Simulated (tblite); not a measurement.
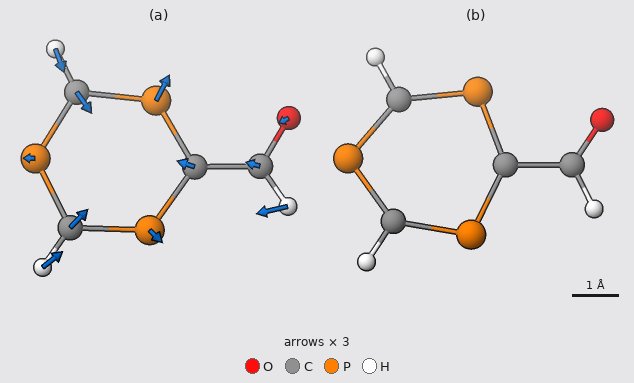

The structure of C4H3OP3 before (left) and after (right) a relaxation, at one scale. The blue arrows give the displacements, magnified 3 times.

A ball-and-stick model, seen at a tilt.

All numbers below come from GFN2-xTB geometry optimisation, gas phase (tblite 0.8.0). 

Question: Summarise the run.

Answer: The largest move after the best rigid fit is that of an H atom, 0.24 Å. By element the largest moves are H 0.24 Å, P 0.22 Å, C 0.20 Å, O 0.09 Å. Some distances before and after: P–P 2.931 → 3.233 Å, C–O 1.253 → 1.210 Å, C–P 1.720 → 1.759 Å, C–C 1.433 → 1.455 Å. Among the angles between lasting bonds that change: C–P–C 125.7° → 104.4°, P–C–P 114.5° → 135.5°, P–C–P 116.1° → 134.5°. The energy falls by 197.8 kJ/mol in 24 geometry steps. The run took 0.14 s on 1 thread of Arm Neoverse V2 (shared host).
